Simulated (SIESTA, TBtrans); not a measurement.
# 13 atomic layers of ZnSe(001), Se-terminated, between Ag(100) leads (relaxed at zero bias, lead layers held): electron transport, part 2 of 3

Aim: how much does the transmission of 13 atomic layers of ZnSe(001), Se-terminated, between Ag(100) leads (relaxed at zero bias, lead layers held) hang on the level of theory, and what does each level cost? The current runs along the third cell vector; the first and last atoms are layers of the leads.

SIESTA 5.4.2 and TBtrans 5.4.2; PBE, numerical atomic orbitals (DZP), PseudoDojo norm-conserving files converted to PSML; other levels are named step by step (the session's first sound run).

So far. Step 2 (Relaxing the channel): The path lists 4 of the run's 5 geometries; the energy of the last one is missing from the table. From the first geometry to the last the energy changes by -0.131 eV. Step 3 (Bulk run of the lead): SIESTA lists orbital radii in bohr. The longest on the lead's atoms, 6.90 bohr, is 3.65 Å, so two such orbitals overlap up to 7.30 Å; the nearest atoms of layers two apart are 10.58 Å apart.

## 4. The junction at zero bias, case PBE, DZP, periodic

This step: PBE, numerical atomic orbitals (DZP), PseudoDojo norm-conserving files converted to PSML; periodic run of the junction (SIESTA 5.4.2).

System of this step: 13 atomic layers of ZnSe(001), Se-terminated, between Ag(100) leads as built, then relaxed. The cell holds 39 atoms: 26 Ag, 7 Se and 6 Zn. Its edges and angles: a = 4.150 Å, b = 4.150 Å, c = 45.320 Å, α = 90.0°, β = 90.0°, γ = 90.0°. Regions: left electrode layer, 8 atoms (8 Ag); scattering region, 23 atoms (10 Ag, 7 Se and 6 Zn); right electrode layer, 8 atoms (8 Ag). The structure's axis is c.

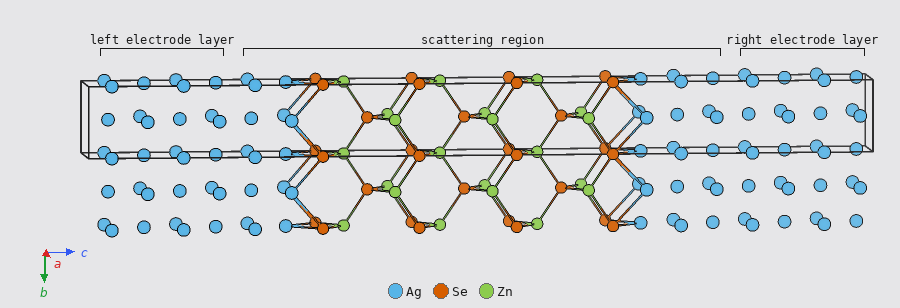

The cell of this step (silver blue, selenium orange, zinc green). 1×2×1 cells are drawn. Some periodic images of atoms are drawn too.

The junction runs as a periodic cell, and its Hamiltonian is saved for the transmission.

File DEV.fdf:

```
SystemLabel DEV
NumberOfAtoms 39
NumberOfSpecies 3
%block ChemicalSpeciesLabel
  1 47 Ag
  2 34 Se
  3 30 Zn
%endblock ChemicalSpeciesLabel
LatticeConstant 1.0 Ang
%block LatticeVectors
  4.150000 0.000000 0.000000
  0.000000 4.150000 0.000000
  0.000000 0.000000 45.319849
%endblock LatticeVectors
AtomicCoordinatesFormat Ang
%block AtomicCoordinatesAndAtomicSpecies
  0.000000 0.000000 1.037500 1
  2.075000 2.075000 1.037500 1
  2.075000 0.000000 3.112500 1
  0.000000 2.075000 3.112500 1
  0.000000 0.000000 5.187500 1
  2.075000 2.075000 5.187500 1
  2.075000 0.000000 7.262500 1
  0.000000 2.075000 7.262500 1
  -0.000000 -0.000000 9.313822 1
  2.075000 2.075000 9.316378 1
  2.075000 -0.000000 11.303772 1
  -0.000000 2.075000 11.428231 1
  0.000000 -0.000000 13.242322 2
  2.075000 -0.000000 14.652298 3
  2.075000 2.075000 16.018508 2
  0.000000 2.075000 17.407740 3
  0.000000 0.000000 18.809927 2
  2.075000 -0.000000 20.216734 3
  2.075000 2.075000 21.621403 2
  -0.000000 2.075000 23.028159 3
  -0.000000 0.000000 24.433626 2
  2.075000 0.000000 25.835554 3
  2.075000 2.075000 27.227217 2
  0.000000 2.075000 28.593075 3
  0.000000 -0.000000 29.995928 2
  2.075000 0.000000 31.817236 1
  0.000000 2.075000 31.941806 1
  -0.000000 -0.000000 33.933671 1
  2.075000 2.075000 33.931805 1
  2.075000 0.000000 35.990396 1
  0.000000 2.075000 35.992494 1
  0.000000 0.000000 38.057349 1
  2.075000 2.075000 38.057349 1
  2.075000 0.000000 40.132349 1
  0.000000 2.075000 40.132349 1
  0.000000 0.000000 42.207349 1
  2.075000 2.075000 42.207349 1
  2.075000 0.000000 44.282349 1
  0.000000 2.075000 44.282349 1
%endblock AtomicCoordinatesAndAtomicSpecies
XC.Functional GGA
XC.Authors PBE
PAO.BasisSize DZP
PAO.EnergyShift 0.01 Ry
PAO.SplitNorm 0.15
Mesh.Cutoff 300 Ry
ElectronicTemperature 300 K
Spin non-polarized
MaxSCFIterations 200
SCF.MustConverge true
SCF.DM.Tolerance 0.0001
SCF.H.Tolerance 0.001 eV
SCF.Mixer.Method Pulay
SCF.Mixer.Weight 0.05
SCF.Mixer.History 10
WriteMullikenPop 1
%block kgrid.MonkhorstPack
  6 0 0 0.0
  0 6 0 0.0
  0 0 2 0.0
%endblock kgrid.MonkhorstPack
%block TS.Elecs
  Left
  Right
%endblock TS.Elecs
%block TS.Elec.Left
  HS ELEC.TSHS
  DM-init bulk
  chemical-potential Left
  semi-inf-direction -A3
  electrode-position 1
  bulk true
  Eta 0.0001 eV
  Out-of-core true
  tbt.Out-of-core false
%endblock TS.Elec.Left
%block TS.Elec.Right
  HS ELEC.TSHS
  DM-init bulk
  chemical-potential Right
  semi-inf-direction +A3
  electrode-position end -1
  bulk true
  Eta 0.0001 eV
  Out-of-core true
  tbt.Out-of-core false
%endblock TS.Elec.Right
%block TS.ChemPots
  Left
  Right
%endblock TS.ChemPots
%block TS.ChemPot.Left
  mu V/2
  contour.eq
    begin
      C-Left
      T-Left
    end
%endblock TS.ChemPot.Left
%block TS.Contour.C-Left
  part circle
  from -150.0 eV + V/2 to -10 kT + V/2
  points 40
  method g-legendre
%endblock TS.Contour.C-Left
%block TS.Contour.T-Left
  part tail
  from prev to inf
  points 10
  method g-fermi
%endblock TS.Contour.T-Left
%block TS.ChemPot.Right
  mu -V/2
  contour.eq
    begin
      C-Right
      T-Right
    end
%endblock TS.ChemPot.Right
%block TS.Contour.C-Right
  part circle
  from -150.0 eV - V/2 to -10 kT - V/2
  points 40
  method g-legendre
%endblock TS.Contour.C-Right
%block TS.Contour.T-Right
  part tail
  from prev to inf
  points 10
  method g-fermi
%endblock TS.Contour.T-Right
TS.Elecs.Neglect.Principal true
TS.Contours.Eq.Pole 2.5 eV
%block TS.Contours.nEq
  neq
%endblock TS.Contours.nEq
%block TS.Contour.nEq.neq
  part line
  from -|V|/2 - 5 kT to |V|/2 + 5 kT
  delta 0.02 eV
  method mid-rule
%endblock TS.Contour.nEq.neq
Diag.ParallelOverK true
SaveElectrostaticPotential true
DM.UseSaveDM true
SolutionMethod diagon
TS.HS.Save true
```

Command:

```console
$ OMP_NUM_THREADS=1 mpirun -n 4 siesta DEV.fdf > periodic.scf0.out
```

Log:

```text
[set-up: chosen lines alone; mixer, timer, moment and ruler lines and repeats of a warning are left out throughout]
                           *  WELCOME TO SIESTA  *
reinit: Reading from file DEV.fdf
reinit: System Label: DEV
Semicore shell(s) with  8 electrons included in the valence for Ag
Semicore shell(s) with 10 electrons included in the valence for Se
Semicore shell(s) with  8 electrons included in the valence for Zn
# WARNING: This information might be incomplete!
siesta: System type = bulk
initatomlists: Number of atoms, orbitals, and projectors:     39   734   702
redata: Spin configuration                          = none
redata: Mesh Cutoff                                 =   300.0000 Ry
redata: Max. number of SCF Iter                     =      200
Total number of electrons:   726.000000
siesta: k-grid: Number of k-points = 46
Attempting to read DM from file... Failed...
InitMesh: MESH = 48 x 48 x 480 = 1105920
InitMesh: Mesh cutoff (required, used) =   300.000   310.033 Ry
[...]
iscf     Eharris(eV)        E_KS(eV)     FreeEng(eV)     dDmax    Ef(eV) dHmax(eV)
   scf:    1  -166103.321071  -166602.155058  -166602.203355  1.494735 -0.210859 61.100229
   scf:    2  -166499.527686  -166623.736299  -166623.761952  0.559714 -0.222090 77.070211
   scf:    3  -166738.968813  -166716.500840  -166716.519963  0.702568 -0.567582 21.223693
   scf:    4  -166768.117356  -166746.361771  -166746.383137  0.126055 -0.790793 27.960345
   scf:    5  -166811.612397  -166797.380032  -166797.394128  0.329283 -1.558643 34.503269
   scf:    6  -166845.860958  -166831.655590  -166831.670689  0.142083 -1.868524 16.302759
   scf:    7  -166852.108680  -166847.031107  -166847.050858  0.279869 -2.327811 14.288179
   scf:    8  -166852.962110  -166850.893023  -166850.910454  0.046900 -2.235284  6.763080
   scf:    9  -166851.940613  -166851.520685  -166851.537288  0.019989 -2.194528  3.723528
   scf:   10  -166851.576921  -166851.675769  -166851.692506  0.024297 -2.167125  1.430427
   scf:   11  -166851.640861  -166851.695783  -166851.712159  0.007439 -2.180610  1.712293
   scf:   12  -166851.740083  -166851.747195  -166851.763580  0.013646 -2.173442  0.577069
   scf:   13  -166851.768914  -166851.762947  -166851.779177  0.016929 -2.205678  0.678073
   scf:   14  -166851.775331  -166851.771419  -166851.787731  0.005582 -2.232315  0.354743
   scf:   15  -166851.770626  -166851.772992  -166851.789167  0.008042 -2.248889  0.384349
   scf:   16  -166851.773010  -166851.774861  -166851.791041  0.002506 -2.261700  0.198166
   scf:   17  -166851.775929  -166851.775579  -166851.791776  0.001048 -2.259924  0.075922
   scf:   18  -166851.775782  -166851.775729  -166851.791933  0.000794 -2.259720  0.030110
   scf:   19  -166851.775972  -166851.775872  -166851.792088  0.000670 -2.261305  0.013779
   scf:   20  -166851.775901  -166851.775888  -166851.792108  0.000205 -2.261821  0.009392
   scf:   21  -166851.775905  -166851.775897  -166851.792120  0.000152 -2.262169  0.006597
   scf:   22  -166851.775904  -166851.775901  -166851.792125  0.000095 -2.262330  0.005561
   scf:   23  -166851.775906  -166851.775904  -166851.792130  0.000160 -2.262563  0.003231
   scf:   24  -166851.775904  -166851.775904  -166851.792131  0.000095 -2.262821  0.002242
   scf:   25  -166851.775904  -166851.775904  -166851.792131  0.000049 -2.262924  0.001948
   scf:   26  -166851.775904  -166851.775904  -166851.792132  0.000090 -2.263072  0.001579
   scf:   27  -166851.775903  -166851.775903  -166851.792133  0.000056 -2.263095  0.000823
SCF Convergence by DM+H criterion
max |DM_out - DM_in|         :     0.0000555909
max |H_out - H_in|      (eV) :     0.0008225997
SCF cycle converged after 27 iterations
[...]
siesta: E_KS(eV) =          -166851.7759
[...]
Max    0.118577    constrained
[...]
siesta: Final energy (eV):
siesta:  Band Struct. =  -24763.720758
siesta:       Kinetic =   67615.618649
siesta:       Hartree =  122337.063905
siesta:         Edftu =       0.000000
siesta:       Eso     =       0.000000
siesta:    Ext. field =       0.000000
siesta:         Exch. =  -23346.598454
siesta:         Corr. =   -1324.378882
siesta:     Bulk bias =       0.000000
siesta:   Exch.-corr. =  -24670.977337
siesta:  Ion-electron = -315956.337758
siesta:       Ion-ion =  -16177.143363
siesta:       Ekinion =       0.000000
siesta: D3 dispersion =       0.000000
siesta:         Total = -166851.775903
siesta:         Fermi =      -2.263095
[...]
WARNING: BASIS_ENTHALPY and BASIS_HARRIS_ENTHALPY files are deprecated. They will be removed in future releases.
[...]
Job completed
Job completed
```

Run time: 14 min. Hardware: 4 MPI ranks of Intel Xeon Platinum 8259CL at 2.50GHz (Skylake/Cascade Lake), shared host; peak memory 1.5 GiB.

This step gave:

```
free energy  : -166851.7921 eV
Fermi energy : -2.263 eV
orbitals     : 734
lead step    : -0.01453 eV
```

This run is periodic; the leads' self-energies come in only at the next step. Counted from each run's Fermi level, the end layer's on-site energies lie 0.015 eV from those of the bulk electrode, a small step on average.

## 5. Transmission at zero bias, case PBE, DZP, periodic

This step: PBE, numerical atomic orbitals (DZP), PseudoDojo norm-conserving files converted to PSML; Hamiltonian of the periodic cell between leads' self-energies (TBtrans 5.4.2).

With the Hamiltonian fixed, the transmission follows on an energy grid along the real axis; no further self-consistency is needed.

File TBT.fdf:

```
TS.Voltage 0 eV
TBT.HS DEV.TSHS
%block TBT.k
  12 0 0 0.0
  0 12 0 0.0
  0 0 1 0.0
%endblock TBT.k
%block TBT.Contour.line
  from -1.02 eV to 1.02 eV
  delta 0.04 eV
  method mid-rule
%endblock TBT.Contour.line
TBT.T.Bulk true
TBT.DOS.Gf true
TBT.T.Eig 0
TBT.Elecs.Eta 0.0001 eV
%include DEV.fdf
```

Command:

```console
$ OMP_NUM_THREADS=1 mpirun -n 4 tbtrans TBT.fdf > periodic.tbt0.out
```

Log:

```text
[set-up: chosen lines alone; mixer, timer, moment and ruler lines and repeats of a warning are left out throughout]
                           *  WELCOME TO TBtrans  *
reinit: Reading from file TBT.fdf
reinit: System Label: DEV
tbt: Number of transport k-points = 74
tbt: Electronic temperature (reference)             =  300.0000 K
tbt: No applied bias
tbt:           >> Electrodes <<
tbt: >> Left
tbt:   Chemical shift                               =    0.000000 eV
tbt:   Electronic temperature                       =  300.000000 K
tbt:   Electrode self-energy imaginary Eta          =  0.1000E-03 eV
tbt: >> Right
tbt:   Chemical shift                               =    0.000000 eV
tbt:   Electronic temperature                       =  300.000000 K
tbt:   Electrode self-energy imaginary Eta          =  0.1000E-03 eV
ts:              >> TBtrans contour <<
 Left principal cell is perfect!
 Right principal cell is perfect!
Region (23): [A]-device
  [ 9 -- 31 ]
  [ 1 -- 8 ]
  [ 9 -- 14 ]
  [ 32 -- 39 ]
  [ 25 -- 31 ]
Region (5): [TRI] device region
tbt: [memory] sum of electrode and sparse: 12.263 MB
tbt: Estimated file size of DEV.TBT.nc: 10.620 MB
[...]
Currents (ensure entire Fermi function window):
Left -> Right, V [V] / I [A]:  0.00000     V /  0.00000     A
Left -> Right, V [V] / P [W]:  0.00000     V /  0.00000     W
```

Run time: 7 min. Hardware: 4 MPI ranks; peak memory 0.25 GiB.

Numbers from this step:

| Quantity | Value |
| --- | --- |
| transmission at the Fermi level | 0.001054 |
| open channels of the lead | 1.840 |
| conductance | 0.001065 G₀ |
| conductance per area | 4.79e11 S/m² |
| thermopower | -10.57 μV/K |

One spin. The transmission by energy, zero at the Fermi level:

```
energy (eV)  transmission
     -1.000       0.00555
     -0.920        0.0275
     -0.880       0.00995
     -0.760       0.00220
     -0.640       0.00159
     -0.520       0.00111
     -0.400        9.5e-4
     -0.280        8.9e-4
     -0.160        9.1e-4
     -0.040       0.00100
      0.000       0.00105
      0.040       0.00112
      0.160       0.00143
      0.280       0.00202
      0.400       0.00317
      0.520       0.00537
      0.640       0.00876
      0.760        0.0126
      0.880        0.0221
      1.000        0.0332
```

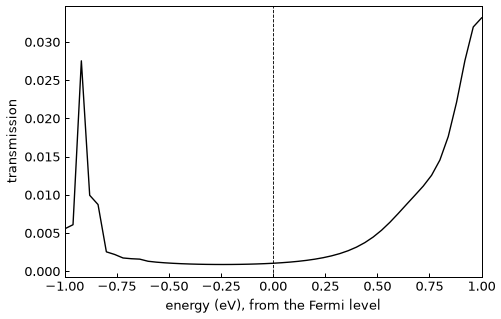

Transmission, plotted against energy.

At the mean Fermi level; k in fractions of b1, b2. Transmission by k, the first 40 of 74 rows:

```
      k1       k2    weight         t
 -0.4167        0   0.01389   6.60e-4
 -0.3333        0   0.01389   4.71e-4
   -0.25        0   0.01389   4.35e-4
 -0.1667        0   0.01389   1.51e-4
-0.08333        0   0.01389  0.007351
       0        0  0.006944    0.1099
     0.5        0  0.006944   6.39e-4
 -0.4167  0.08333   0.01389   1.31e-4
 -0.3333  0.08333   0.01389   1.11e-4
   -0.25  0.08333   0.01389   9.40e-5
 -0.1667  0.08333   0.01389   4.32e-5
-0.08333  0.08333   0.01389   2.08e-4
       0  0.08333   0.01389  0.007365
 0.08333  0.08333   0.01389   2.08e-4
  0.1667  0.08333   0.01389   4.32e-5
    0.25  0.08333   0.01389   9.40e-5
  0.3333  0.08333   0.01389   1.11e-4
  0.4167  0.08333   0.01389   1.31e-4
     0.5  0.08333   0.01389   1.28e-4
 -0.4167   0.1667   0.01389   2.37e-7
 -0.3333   0.1667   0.01389   1.20e-6
   -0.25   0.1667   0.01389   2.38e-6
 -0.1667   0.1667   0.01389   7.62e-7
-0.08333   0.1667   0.01389   4.32e-5
       0   0.1667   0.01389   1.51e-4
 0.08333   0.1667   0.01389   4.32e-5
  0.1667   0.1667   0.01389   7.62e-7
    0.25   0.1667   0.01389   2.38e-6
  0.3333   0.1667   0.01389   1.20e-6
  0.4167   0.1667   0.01389   2.37e-7
     0.5   0.1667   0.01389   8.93e-8
 -0.4167     0.25   0.01389   1.25e-7
 -0.3333     0.25   0.01389   1.06e-7
   -0.25     0.25   0.01389   1.65e-8
 -0.1667     0.25   0.01389   2.36e-6
-0.08333     0.25   0.01389   9.10e-5
       0     0.25   0.01389   4.20e-4
 0.08333     0.25   0.01389   9.10e-5
  0.1667     0.25   0.01389   2.36e-6
    0.25     0.25   0.01389   1.65e-8
```

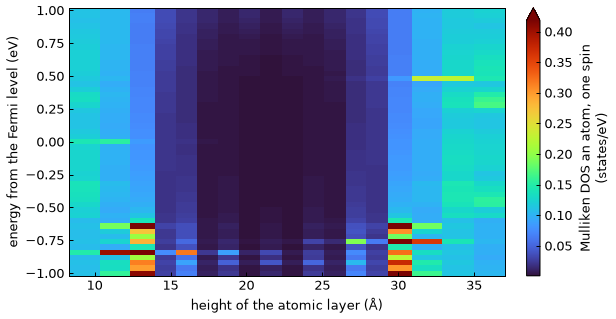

Mulliken DOS an atom, one spin over height of the atomic layer and energy from the Fermi level.

One spin. Open channels of the lead against energy, zero at the Fermi level:

```
energy (eV)  open channels of the lead
     -1.000                       1.53
     -0.880                       1.56
     -0.760                       1.67
     -0.640                       1.67
     -0.520                       1.70
     -0.400                       1.76
     -0.280                       1.78
     -0.160                       1.84
     -0.040                       1.84
      0.000                       1.84
      0.040                       1.84
      0.160                       1.78
      0.280                       1.92
      0.400                       1.98
      0.520                       1.92
      0.640                       1.92
      0.760                       1.92
      0.880                       1.98
      1.000                       1.92
```

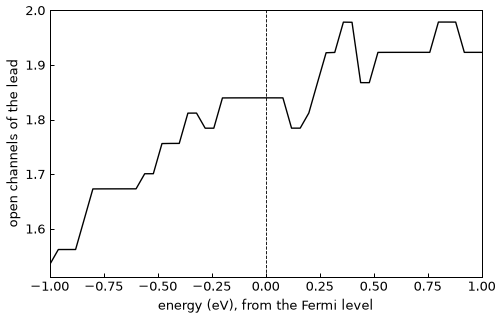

Open channels of the lead against energy.

One spin; device region. Density of states, device against energy, zero at the Fermi level; read off at these points:

```
energy (eV)  density of states, device (states/eV)
     -1.000                                   2.42
     -0.920                                   2.33
     -0.840                                   4.45
     -0.760                                   3.89
     -0.680                                   1.85
     -0.640                                   2.94
     -0.520                                   1.44
     -0.400                                   1.54
     -0.240                                   1.38
     -0.080                                   1.42
      0.000                                   1.55
      0.080                                   1.34
      0.240                                   1.35
      0.400                                   1.37
      0.480                                   1.90
      0.520                                   1.41
      0.680                                   1.40
      0.840                                   1.39
      1.000                                   1.43
```

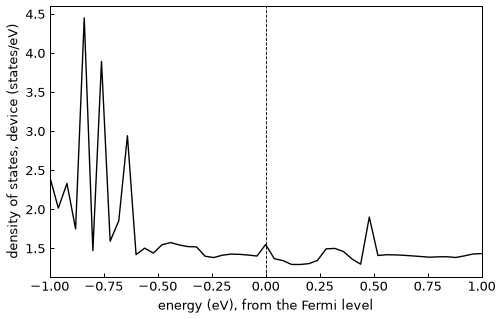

Density of states, device against energy.

The conductance is 0.00106 G0. The thermopower is negative, since T(E) rises through the Fermi level. A single transverse k-point gives 72 % of T at the Fermi level, so the value hangs on the mesh. By hand: With G0 = 2e²/h = 77.48 µS, G = 0.00106 × 77.48 µS = 0.0825 µS, a resistance of 12.1 MΩ a cell. Mott's formula S = −(π²k²T/3e) d ln T/dE has the factor 7.33 µV/K × eV at 300 K; T(−0.05 eV) = 9.91e-4 and T(+0.05 eV) = 0.001141 give a slope of 1.41 per eV and S ≈ -10.3 µV/K, against -10.6 from the full integral. Per area that is a resistance of 2.09 Ω µm². The largest transmission lies at normal incidence, 0.11.

(Part 2 of 3 ends here.)

[Logs are printed without paths, hosts, clocks, repeated set-up lines and the standing remarks that a program may print on its own settings, such as how far it seeks lower states.]

[Hosts, paths, dates, database ids (printed as entryN), source tags and the programs' standing remarks are cut or masked in the printed files.]

[The hand estimate by Mott's formula is printed only where it lies within 25 % of the full integral.]
